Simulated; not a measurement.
How methods differ on C2H2 (acetylene)

C2H2: 4 atoms, total charge 0, spin state singlet. As SMILES, `C#C`. Geometry: optimised at r2SCAN/def2-SVP.

```xyz
4

C     0.1574   -0.5487    0.2029
C    -0.1574    0.5487   -0.2029
H     0.4367   -1.5223    0.5627
H    -0.4367    1.5223   -0.5627
```

Each level gives the dissociation energy of the C2–C1 bond into doublet CH and doublet CH (shapes relaxed at r2SCAN/def2-SVP, no zero-point term) (eV). The values are calculated.

```json
{"level": "HF/def2-TZVPP", "kind": "Hartree–Fock", "program": "unnamed code", "value (eV)": "7.59", "CPU time (all runs)": "0.6 s"}
{"level": "BLYP/def2-TZVPP", "kind": "GGA", "program": "unnamed code", "value (eV)": "10.15", "CPU time (all runs)": "2.1 s"}
{"level": "B3LYP/def2-TZVPP", "kind": "global hybrid", "program": "unnamed code", "value (eV)": "10.06", "CPU time (all runs)": "2.1 s"}
{"level": "CAM-B3LYP/def2-TZVPP", "kind": "range-separated hybrid", "program": "unnamed code", "value (eV)": "10.15", "CPU time (all runs)": "2.3 s"}
{"level": "wB97M-V/def2-TZVPP", "kind": "range-separated hybrid", "program": "unnamed code", "value (eV)": "10.21", "CPU time (all runs)": "6.7 s"}
{"level": "B2PLYP/def2-TZVPP", "kind": "double hybrid", "program": "unnamed code", "value (eV)": "10.28", "CPU time (all runs)": "3.2 s"}
{"level": "RPA@PBE/def2-TZVPP", "kind": "RPA", "program": "unnamed code", "value (eV)": "9.38", "CPU time (all runs)": "4 s"}
{"level": "MP2/def2-TZVPP", "kind": "perturbation theory", "program": "unnamed code", "value (eV)": "11.00", "CPU time (all runs)": "0.88 s"}
```

The values span 7.59 to 11.00 eV. Spin contamination of the reference (⟨S²⟩ at least 0.1 too high) touches HF/def2-TZVPP, B2PLYP/def2-TZVPP, MP2/def2-TZVPP. Hartree–Fock misses the correlation of the electron pair that is broken and comes out low. Measured bond enthalpies also hold zero-point and thermal terms, a few tenths of an eV less. In so small a basis fixed costs decide the times, and correlated methods can beat functionals. Times are those of the runs behind each value, whatever else they computed, on shared processors: orders of magnitude only.

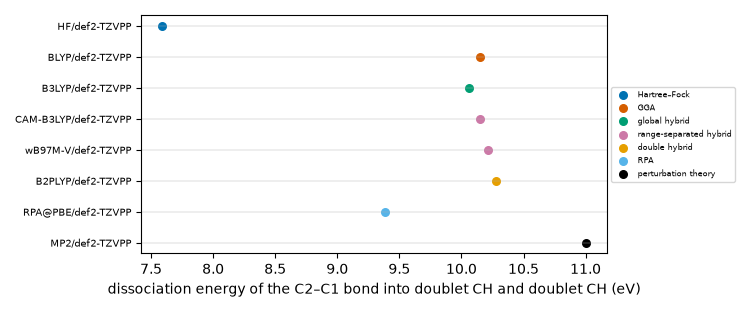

The values of the table, level by level.

Hardware used for the timed runs behind this: one thread of Arm Neoverse V1. The hosts were shared with other jobs. The program was a development build.
